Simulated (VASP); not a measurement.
# Molecular dynamics of CSO (part 1 of 5)

CSO (disordered cell, 24 atoms in the cell), computed with Kohn-Sham DFT of a periodic cell, PBE, VASP PAW PBE potentials, recommended, no spin polarisation (VASP 6.6.1).

It belongs to a series of runs on one base structure; here: dynamics from the start.

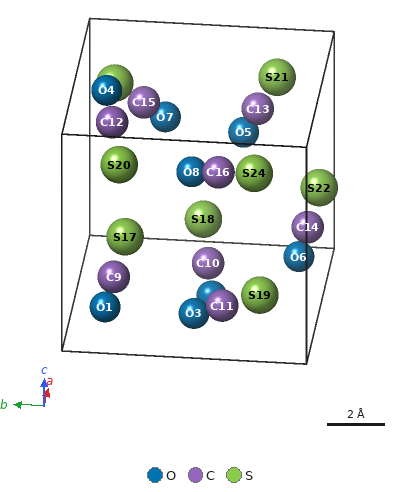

**Figure 1.** The structure as given in the input (spheres-only view of the cell of the calculation, seen at an oblique angle; atoms are numbered from 1 in the order of the input).

## INCAR
```
PREC     = Accurate       # precision mode
ENCUT    = 520            # plane-wave cutoff, eV
EDIFF    = 1E-5           # SCF threshold, eV
ISMEAR   = -1             # smearing method
SIGMA    = 0.02           # smearing width, eV
LREAL    = Auto         
LASPH    = T              # aspherical terms in the spheres
NELM     = 100            # most SCF steps
ALGO     = Fast           # electronic algorithm
ISIF     = 2              # what is computed and relaxed
LWAVE    = F              # write WAVECAR
LCHARG   = F              # write CHGCAR
GGA      = PE             # functional
NBANDS   = 82             # bands
IBRION   = 0              # ionic algorithm
NSW      = 40             # ionic steps
POTIM    = 1.0            # step
TEBEG    = 250.0        
TEEND    = 250.0        
ISYM     = 0            
NELMIN   = 4            
RANDOM_SEED= 435567 0 0   
MDALGO   = 3            
LANGEVIN_GAMMA= 20 20 20
```

## KPOINTS
```
Automatic mesh
0
Gamma
  1 1 1
```

## POSCAR
```
CSO
1.0
    8.7241410000      0.0000000000      0.0000000000
    0.0000000000      8.7241410000      0.0000000000
    0.0000000000      0.0000000000      8.7241410000
O C S
8 8 8
Direct
    0.9229603400      0.8149271100      0.2556899600
    0.5019848500      0.4445468600      0.0197399800
    0.1421351200      0.4759960400      0.1291714600
    0.2454492200      0.8445800100      1.0804855800
    0.8539131200      0.3537931400      0.5922957600
    0.5270290200      0.0907946100      0.2092514200
    0.7197189500      0.6583173700      0.7163836300
    0.3890170200      0.5134365600      0.6485114700
    1.0228923200      0.7907572000      0.3424689100
    0.5609197100      0.4659451200      0.1384558100
    0.1145738500      0.3577084500      0.1874773700
    0.1598569100      0.8129405700      0.9813844000
    0.8404838800      0.2945915800      0.7116271300
    0.5449924900      0.0567610300      0.3375692600
    0.6652420600      0.7402130400      0.8074635500
    0.3316636400      0.3975364900      0.6836910500
    1.1574740800      0.7598100400      0.4576016100
    0.6400721500      0.4941274600      0.2972056300
    0.0775717900      0.1995631500      0.2650610100
    0.0452359900      0.7708327300      0.8492929900
    0.8231192800      0.2133183200      0.8708845600
    0.5687677900      0.0122155500      0.5097596200
    0.5928877800      0.8510045900      0.9286274700
    0.2545033300      0.2421995900      0.7292671800
```

Command:
```bash
cat potpaw_PBE.64/O/POTCAR potpaw_PBE.64/C/POTCAR potpaw_PBE.64/S/POTCAR > POTCAR
mpirun -np 1 vasp_gam > vasp.out
```

## OSZICAR
```
N       E                     dE             d eps       ncg     rms          rms(c)
DAV:   1     0.119725504540E+04    0.11973E+04   -0.63867E+04   172   0.139E+03
DAV:   2    -0.245866712893E+02   -0.12218E+04   -0.11851E+04   224   0.309E+02
DAV:   3    -0.164651976064E+03   -0.14007E+03   -0.13862E+03   192   0.115E+02
DAV:   4    -0.168892933083E+03   -0.42410E+01   -0.41759E+01   208   0.214E+01
DAV:   5    -0.168998343573E+03   -0.10541E+00   -0.10485E+00   200   0.336E+00    0.459E+01
RMM:   6    -0.160337088488E+03    0.86613E+01   -0.27542E+01   164   0.160E+01    0.262E+01
RMM:   7    -0.159048244479E+03    0.12888E+01   -0.46178E+00   164   0.621E+00    0.132E+01
RMM:   8    -0.158964486663E+03    0.83758E-01   -0.29471E+00   164   0.466E+00    0.177E+00
RMM:   9    -0.158934475841E+03    0.30011E-01   -0.36628E-01   166   0.201E+00    0.850E-01
RMM:  10    -0.158920290028E+03    0.14186E-01   -0.12650E-01   164   0.102E+00    0.282E-01
RMM:  11    -0.158921544650E+03   -0.12546E-02   -0.19488E-02   187   0.394E-01    0.338E-01
RMM:  12    -0.158921759349E+03   -0.21470E-03   -0.42425E-03   188   0.162E-01    0.133E-01
RMM:  13    -0.158921826918E+03   -0.67570E-04   -0.95659E-04   166   0.893E-02    0.160E-01
RMM:  14    -0.158921786115E+03    0.40803E-04   -0.22099E-04   184   0.419E-02    0.216E-02
RMM:  15    -0.158921779838E+03    0.62777E-05   -0.38052E-05   120   0.203E-02
      1 T=   243. E= -.15816864E+03 F= -.15892178E+03 E0= -.15892178E+03  EK= 0.75314E+00 SP= 0.00E+00 SK= 0.00E+00
       N       E                     dE             d eps       ncg     rms          rms(c)
DAV:   1    -0.158904259065E+03    0.17527E-01   -0.29961E+00   168   0.696E+00    0.106E+00
RMM:   2    -0.158909817049E+03   -0.55580E-02   -0.87928E-02   164   0.111E+00    0.356E-01
RMM:   3    -0.158909521875E+03    0.29517E-03   -0.96890E-03   165   0.388E-01    0.167E-01
RMM:   4    -0.158909468917E+03    0.52958E-04   -0.26446E-03   174   0.174E-01    0.116E-01
RMM:   5    -0.158909422830E+03    0.46088E-04   -0.46610E-04   166   0.763E-02    0.384E-02
RMM:   6    -0.158909431400E+03   -0.85705E-05   -0.17721E-04   162   0.445E-02    0.127E-02
RMM:   7    -0.158909432488E+03   -0.10879E-05   -0.37427E-05   118   0.183E-02
      2 T=   243. E= -.15815649E+03 F= -.15890943E+03 E0= -.15890943E+03  EK= 0.75294E+00 SP= 0.00E+00 SK= 0.00E+00
       N       E                     dE             d eps       ncg     rms          rms(c)
DAV:   1    -0.158863055221E+03    0.46376E-01   -0.94069E-02   206   0.202E+00    0.316E-01
RMM:   2    -0.158865548627E+03   -0.24934E-02   -0.28114E-02   164   0.628E-01    0.132E-01
RMM:   3    -0.158865583568E+03   -0.34942E-04   -0.19956E-03   164   0.183E-01    0.109E-01
RMM:   4    -0.158865592215E+03   -0.86464E-05   -0.51592E-04   181   0.765E-02    0.892E-02
RMM:   5    -0.158865570717E+03    0.21498E-04   -0.10077E-04   161   0.352E-02    0.309E-02
RMM:   6    -0.158865573788E+03   -0.30710E-05   -0.56841E-05   154   0.250E-02
      3 T=   241. E= -.15811876E+03 F= -.15886557E+03 E0= -.15886557E+03  EK= 0.74681E+00 SP= 0.00E+00 SK= 0.00E+00
       N       E                     dE             d eps       ncg     rms          rms(c)
DAV:   1    -0.158802023362E+03    0.63547E-01   -0.15648E-01   182   0.220E+00    0.277E-01
RMM:   2    -0.158804552847E+03   -0.25295E-02   -0.28390E-02   164   0.630E-01    0.129E-01
RMM:   3    -0.158804628203E+03   -0.75356E-04   -0.20880E-03   164   0.189E-01    0.972E-02
RMM:   4    -0.158804634544E+03   -0.63409E-05   -0.49322E-04   174   0.787E-02    0.689E-02
RMM:   5    -0.158804624145E+03    0.10399E-04   -0.10316E-04   162   0.368E-02    0.210E-02
RMM:   6    -0.158804627968E+03   -0.38228E-05   -0.40776E-05   135   0.217E-02
      4 T=   227. E= -.15810061E+03 F= -.15880463E+03 E0= -.15880463E+03  EK= 0.70401E+00 SP= 0.00E+00 SK= 0.00E+00
       N       E                     dE             d eps       ncg     rms          rms(c)
DAV:   1    -0.158745776882E+03    0.58847E-01   -0.13962E-01   168   0.200E+00    0.294E-01
RMM:   2    -0.158747765981E+03   -0.19891E-02   -0.22527E-02   164   0.564E-01    0.101E-01
RMM:   3    -0.158747811196E+03   -0.45216E-04   -0.16612E-03   164   0.170E-01    0.829E-02
RMM:   4    -0.158747820529E+03   -0.93331E-05   -0.41387E-04   180   0.710E-02    0.653E-02
RMM:   5    -0.158747810146E+03    0.10383E-04   -0.82757E-05   164   0.321E-02    0.169E-02
RMM:   6    -0.158747812842E+03   -0.26956E-05   -0.31340E-05   116   0.191E-02
      5 T=   217. E= -.15807590E+03 F= -.15874781E+03 E0= -.15874781E+03  EK= 0.67191E+00 SP= 0.00E+00 SK= 0.00E+00
       N       E                     dE             d eps       ncg     rms          rms(c)
DAV:   1    -0.158698650631E+03    0.49160E-01   -0.10127E-01   176   0.184E+00    0.275E-01
RMM:   2    -0.158700342216E+03   -0.16916E-02   -0.18458E-02   164   0.516E-01    0.813E-02
RMM:   3    -0.158700403190E+03   -0.60973E-04   -0.13312E-03   164   0.155E-01    0.751E-02
RMM:   4    -0.158700415558E+03   -0.12368E-04   -0.33977E-04   184   0.631E-02    0.606E-02
RMM:   5    -0.158700408882E+03    0.66757E-05   -0.50966E-05   138   0.262E-02
      6 T=   208. E= -.15805591E+03 F= -.15870041E+03 E0= -.15870041E+03  EK= 0.64450E+00 SP= 0.00E+00 SK= 0.00E+00
       N       E                     dE             d eps       ncg     rms          rms(c)
DAV:   1    -0.158680299595E+03    0.20116E-01   -0.15468E-01   176   0.205E+00    0.317E-01
RMM:   2    -0.158682442015E+03   -0.21424E-02   -0.24969E-02   164   0.580E-01    0.133E-01
RMM:   3    -0.158682485537E+03   -0.43522E-04   -0.20690E-03   164   0.181E-01    0.893E-02
RMM:   4    -0.158682485957E+03   -0.41951E-06   -0.56829E-04   180   0.777E-02    0.600E-02
RMM:   5    -0.158682473646E+03    0.12311E-04   -0.98612E-05   157   0.346E-02    0.215E-02
RMM:   6    -0.158682475554E+03   -0.19076E-05   -0.40021E-05   125   0.208E-02
      7 T=   206. E= -.15804299E+03 F= -.15868248E+03 E0= -.15868248E+03  EK= 0.63948E+00 SP= 0.00E+00 SK= 0.00E+00
       N       E                     dE             d eps       ncg     rms          rms(c)
DAV:   1    -0.158666850440E+03    0.15623E-01   -0.60527E-02   184   0.171E+00    0.216E-01
RMM:   2    -0.158668574769E+03   -0.17243E-02   -0.18701E-02   164   0.516E-01    0.838E-02
RMM:   3    -0.158668626969E+03   -0.52200E-04   -0.13611E-03   164   0.153E-01    0.757E-02
RMM:   4    -0.158668647152E+03   -0.20183E-04   -0.37976E-04   191   0.623E-02    0.725E-02
RMM:   5    -0.158668630390E+03    0.16761E-04   -0.48806E-05   145   0.244E-02    0.380E-02
RMM:   6    -0.158668631190E+03   -0.79928E-06   -0.62271E-05   150   0.231E-02
      8 T=   201. E= -.15804371E+03 F= -.15866863E+03 E0= -.15866863E+03  EK= 0.62493E+00 SP= 0.00E+00 SK= 0.00E+00
       N       E                     dE             d eps       ncg     rms          rms(c)
DAV:   1    -0.158664161329E+03    0.44691E-02   -0.17173E-01   176   0.220E+00    0.311E-01
RMM:   2    -0.158666590081E+03   -0.24288E-02   -0.27233E-02   164   0.617E-01    0.114E-01
RMM:   3    -0.158666616639E+03   -0.26558E-04   -0.21032E-03   164   0.189E-01    0.936E-02
RMM:   4    -0.158666613976E+03    0.26634E-05   -0.50634E-04   173   0.791E-02    0.772E-02
RMM:   5    -0.158666587862E+03    0.26114E-04   -0.13384E-04   163   0.411E-02    0.158E-02
RMM:   6    -0.158666590782E+03   -0.29204E-05   -0.50873E-05   144   0.245E-02
      9 T=   207. E= -.15802410E+03 F= -.15866659E+03 E0= -.15866659E+03  EK= 0.64249E+00 SP= 0.00E+00 SK= 0.00E+00
       N       E                     dE             d eps       ncg     rms          rms(c)
DAV:   1    -0.158664760624E+03    0.18272E-02   -0.15492E-01   176   0.226E+00    0.260E-01
RMM:   2    -0.158667670719E+03   -0.29101E-02   -0.32393E-02   164   0.664E-01    0.130E-01
RMM:   3    -0.158667703436E+03   -0.32717E-04   -0.24467E-03   164   0.197E-01    0.999E-02
RMM:   4    -0.158667710559E+03   -0.71234E-05   -0.64338E-04   183   0.815E-02    0.790E-02
RMM:   5    -0.158667674124E+03    0.36435E-04   -0.13508E-04   160   0.395E-02    0.250E-02
RMM:   6    -0.158667676171E+03   -0.20463E-05   -0.65782E-05   148   0.261E-02
     10 T=   222. E= -.15797851E+03 F= -.15866768E+03 E0= -.15866768E+03  EK= 0.68916E+00 SP= 0.00E+00 SK= 0.00E+00
       N       E                     dE             d eps       ncg     rms          rms(c)
DAV:   1    -0.158636800131E+03    0.30874E-01   -0.57677E-02   176   0.184E+00    0.259E-01
RMM:   2    -0.158638931592E+03   -0.21315E-02   -0.23512E-02   164   0.574E-01    0.961E-02
RMM:   3    -0.158638967517E+03   -0.35926E-04   -0.16042E-03   164   0.167E-01    0.789E-02
RMM:   4    -0.158638981718E+03   -0.14201E-04   -0.37949E-04   179   0.669E-02    0.728E-02
RMM:   5    -0.158638962432E+03    0.19286E-04   -0.69058E-05   156   0.288E-02    0.320E-02
RMM:   6    -0.158638962406E+03    0.26118E-07   -0.57566E-05   147   0.234E-02
     11 T=   208. E= -.15799279E+03 F= -.15863896E+03 E0= -.15863896E+03  EK= 0.64617E+00 SP= 0.00E+00 SK= 0.00E+00
       N       E                     dE             d eps       ncg     rms          rms(c)
DAV:   1    -0.158596626241E+03    0.42336E-01   -0.16824E-01   184   0.221E+00    0.347E-01
RMM:   2    -0.158599126633E+03   -0.25004E-02   -0.28062E-02   164   0.634E-01    0.118E-01
RMM:   3    -0.158599188022E+03   -0.61388E-04   -0.20729E-03   164   0.193E-01    0.855E-02
RMM:   4    -0.158599201133E+03   -0.13111E-04   -0.49469E-04   178   0.798E-02    0.647E-02
RMM:   5    -0.158599188543E+03    0.12590E-04   -0.87765E-05   163   0.346E-02    0.195E-02
RMM:   6    -0.158599190011E+03   -0.14679E-05   -0.33658E-05   122   0.199E-02
     12 T=   188. E= -.15801592E+03 F= -.15859919E+03 E0= -.15859919E+03  EK= 0.58327E+00 SP= 0.00E+00 SK= 0.00E+00
       N       E                     dE             d eps       ncg     rms          rms(c)
DAV:   1    -0.158565189691E+03    0.33999E-01   -0.16201E-01   168   0.208E+00    0.283E-01
RMM:   2    -0.158567200854E+03   -0.20112E-02   -0.22250E-02   164   0.565E-01    0.112E-01
RMM:   3    -0.158567255394E+03   -0.54539E-04   -0.16065E-03   164   0.172E-01    0.949E-02
RMM:   4    -0.158567253236E+03    0.21574E-05   -0.36137E-04   172   0.717E-02    0.653E-02
RMM:   5    -0.158567244060E+03    0.91765E-05   -0.70603E-05   157   0.320E-02
     13 T=   175. E= -.15802301E+03 F= -.15856724E+03 E0= -.15856724E+03  EK= 0.54423E+00 SP= 0.00E+00 SK= 0.00E+00
       N       E                     dE             d eps       ncg     rms          rms(c)
DAV:   1    -0.158551742287E+03    0.15511E-01   -0.11465E-01   184   0.185E+00    0.219E-01
RMM:   2    -0.158553409509E+03   -0.16672E-02   -0.18192E-02   164   0.507E-01    0.891E-02
RMM:   3    -0.158553463393E+03   -0.53884E-04   -0.13763E-03   164   0.156E-01    0.780E-02
RMM:   4    -0.158553467649E+03   -0.42563E-05   -0.35687E-04   183   0.642E-02    0.561E-02
RMM:   5    -0.158553456446E+03    0.11203E-04   -0.60401E-05   146   0.277E-02    0.188E-02
RMM:   6    -0.158553456852E+03   -0.40598E-06   -0.24210E-05   107   0.165E-02
     14 T=   169. E= -.15802981E+03 F= -.15855346E+03 E0= -.15855346E+03  EK= 0.52365E+00 SP= 0.00E+00 SK= 0.00E+00
       N       E                     dE             d eps       ncg     rms          rms(c)
DAV:   1    -0.158570294847E+03   -0.16838E-01   -0.16072E-01   168   0.202E+00    0.334E-01
RMM:   2    -0.158572201057E+03   -0.19062E-02   -0.21650E-02   164   0.545E-01    0.113E-01
RMM:   3    -0.158572205580E+03   -0.45227E-05   -0.16396E-03   164   0.168E-01    0.824E-02
RMM:   4    -0.158572199712E+03    0.58680E-05   -0.38401E-04   170   0.721E-02    0.613E-02
RMM:   5    -0.158572188992E+03    0.10720E-04   -0.79877E-05   162   0.332E-02    0.167E-02
RMM:   6    -0.158572189970E+03   -0.97791E-06   -0.33777E-05   120   0.202E-02
     15 T=   170. E= -.15804530E+03 F= -.15857219E+03 E0= -.15857219E+03  EK= 0.52689E+00 SP= 0.00E+00 SK= 0.00E+00
       N       E                     dE             d eps       ncg     rms          rms(c)
DAV:   1    -0.158609837319E+03   -0.37648E-01   -0.12021E-01   168   0.188E+00    0.293E-01
RMM:   2    -0.158611807778E+03   -0.19705E-02   -0.22928E-02   164   0.556E-01    0.134E-01
RMM:   3    -0.158611803124E+03    0.46544E-05   -0.17233E-03   164   0.167E-01    0.102E-01
RMM:   4    -0.158611794830E+03    0.82935E-05   -0.42466E-04   174   0.711E-02    0.765E-02
RMM:   5    -0.158611773256E+03    0.21574E-04   -0.10147E-04   163   0.352E-02    0.224E-02
RMM:   6    -0.158611774093E+03   -0.83679E-06   -0.44237E-05   138   0.227E-02
     16 T=   185. E= -.15803642E+03 F= -.15861177E+03 E0= -.15861177E+03  EK= 0.57536E+00 SP= 0.00E+00 SK= 0.00E+00
       N       E                     dE             d eps       ncg     rms          rms(c)
DAV:   1    -0.158649336696E+03   -0.37563E-01   -0.16772E-01   168   0.223E+00    0.363E-01
RMM:   2    -0.158652026859E+03   -0.26902E-02   -0.30164E-02   164   0.650E-01    0.129E-01
RMM:   3    -0.158652005697E+03    0.21162E-04   -0.22312E-03   164   0.193E-01    0.978E-02
RMM:   4    -0.158652010879E+03   -0.51823E-05   -0.55213E-04   175   0.817E-02    0.831E-02
RMM:   5    -0.158651988576E+03    0.22304E-04   -0.11126E-04   164   0.380E-02    0.253E-02
RMM:   6    -0.158651988414E+03    0.16147E-06   -0.62777E-05   156   0.271E-02
     17 T=   206. E= -.15801409E+03 F= -.15865199E+03 E0= -.15865199E+03  EK= 0.63790E+00 SP= 0.00E+00 SK= 0.00E+00
       N       E                     dE             d eps       ncg     rms          rms(c)
DAV:   1    -0.158667967301E+03   -0.15979E-01   -0.11975E-01   168   0.210E+00    0.402E-01
RMM:   2    -0.158670749644E+03   -0.27823E-02   -0.31966E-02   164   0.663E-01    0.129E-01
RMM:   3    -0.158670709216E+03    0.40428E-04   -0.23641E-03   164   0.195E-01    0.932E-02
RMM:   4    -0.158670713231E+03   -0.40156E-05   -0.57464E-04   172   0.821E-02    0.829E-02
RMM:   5    -0.158670691875E+03    0.21356E-04   -0.11559E-04   163   0.380E-02    0.266E-02
RMM:   6    -0.158670691570E+03    0.30516E-06   -0.70596E-05   153   0.275E-02
     18 T=   215. E= -.15800415E+03 F= -.15867069E+03 E0= -.15867069E+03  EK= 0.66654E+00 SP= 0.00E+00 SK= 0.00E+00
       N       E                     dE             d eps       ncg     rms          rms(c)
DAV:   1    -0.158648046907E+03    0.22645E-01   -0.91791E-02   168   0.202E+00    0.351E-01
RMM:   2    -0.158650662625E+03   -0.26157E-02   -0.29981E-02   164   0.647E-01    0.118E-01
RMM:   3    -0.158650668369E+03   -0.57434E-05   -0.21042E-03   164   0.189E-01    0.917E-02
RMM:   4    -0.158650682565E+03   -0.14196E-04   -0.48814E-04   176   0.776E-02    0.822E-02
RMM:   5    -0.158650663704E+03    0.18861E-04   -0.10462E-04   163   0.359E-02    0.234E-02
RMM:   6    -0.158650665758E+03   -0.20540E-05   -0.59179E-05   151   0.252E-02
     19 T=   211. E= -.15799604E+03 F= -.15865067E+03 E0= -.15865067E+03  EK= 0.65462E+00 SP= 0.00E+00 SK= 0.00E+00
       N       E                     dE             d eps       ncg     rms          rms(c)
DAV:   1    -0.158605579214E+03    0.45084E-01   -0.14642E-01   176   0.219E+00    0.304E-01
RMM:   2    -0.158608173721E+03   -0.25945E-02   -0.30118E-02   164   0.649E-01    0.144E-01
RMM:   3    -0.158608167216E+03    0.65049E-05   -0.21505E-03   164   0.192E-01    0.110E-01
RMM:   4    -0.158608153312E+03    0.13904E-04   -0.46844E-04   166   0.799E-02    0.835E-02
RMM:   5    -0.158608128221E+03    0.25091E-04   -0.13331E-04   163   0.421E-02    0.208E-02
RMM:   6    -0.158608130839E+03   -0.26177E-05   -0.60402E-05   153   0.265E-02
     20 T=   205. E= -.15797157E+03 F= -.15860813E+03 E0= -.15860813E+03  EK= 0.63656E+00 SP= 0.00E+00 SK= 0.00E+00
       N       E                     dE             d eps       ncg     rms          rms(c)
DAV:   1    -0.158566195268E+03    0.41933E-01   -0.15567E-01   168   0.209E+00    0.327E-01
RMM:   2    -0.158568496568E+03   -0.23013E-02   -0.27536E-02   164   0.624E-01    0.124E-01
RMM:   3    -0.158568469406E+03    0.27162E-04   -0.19961E-03   164   0.183E-01    0.931E-02
```

Time and hardware: the PBE dynamics run behind this (24 atoms in its input) took 36 min of wall time on one MPI rank of Intel Xeon Platinum 8488C (Sapphire Rapids). The host was shared, so the time is rough.
